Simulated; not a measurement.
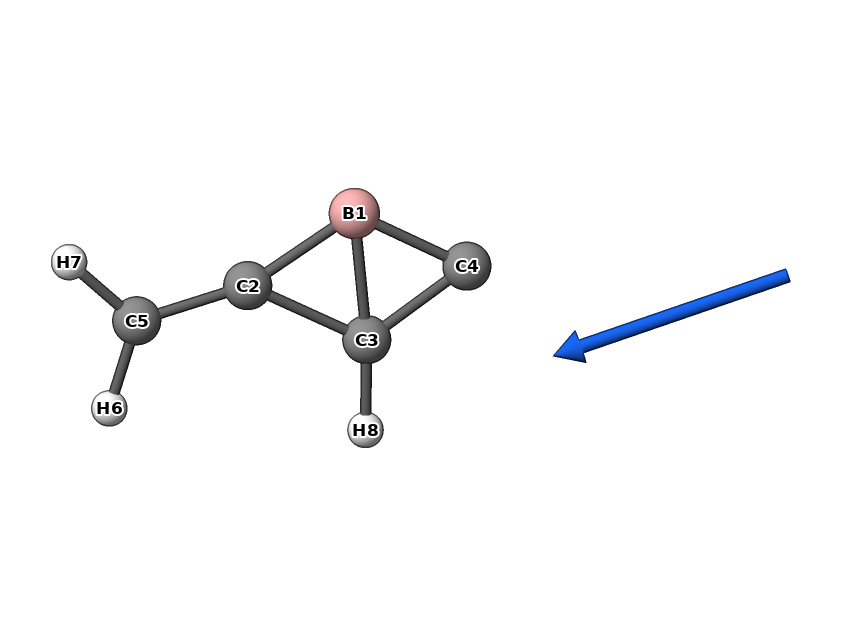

The arrow beside the molecule shows the direction of the dipole moment, from the negative to the positive end (its length means nothing). The computed structure is the end point of a PBE-D4/def2-SVP optimisation. No frequency run is at hand to confirm it as a minimum. Method: RKS PBE-D4/def2-SVP.

Question: How large is the dipole moment?

Answer: 3.87 D; it points from the side of C4 to the side of H6, H7 (the outermost atoms at the two ends).

Run time: the run behind this (8 atoms in its input) took 23 s of wall time on 2 threads of Arm Neoverse V1. The host was shared with other jobs. The program was a development build.
